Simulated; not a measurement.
# Y on Pt(111): the work function

The potential energy of an electron, averaged over planes parallel to the surface, for a clean slab of Pt(111) and one with Y on its upper face (PBE). Zero is each slab's Fermi level.

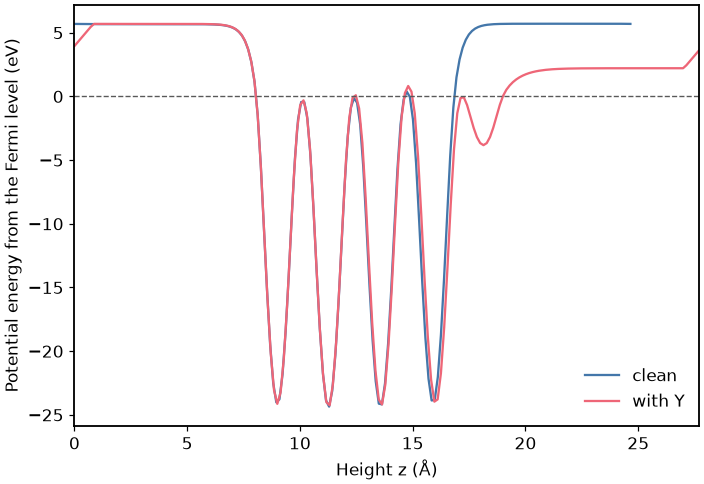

There is one Y atom to 26.6 Å² of surface. Y lowers the work function of the covered face from 5.70 to 2.21 eV; the bare lower face of the same slab stays at 5.69 eV. A drop means that the layer carries a dipole with its positive end outwards, of 0.51 e Å for each adsorbate. The slopes at the cell's edges are the counter-step of the dipole correction.

Values given without a source come from calculations.

Wall times of the underlying runs (PBE, cutoff 420 eV), all on 4 threads of Arm Neoverse V2, shared host:

| run | formula | atoms | k-mesh | wall time |
| --- | --- | --- | --- | --- |
| relaxation of atoms | Pt | 4 | 12×12×1 | 14 s |
| relaxation of atoms and DOS | YPt16 | 17 | 6×6×1 | 4.2 min |
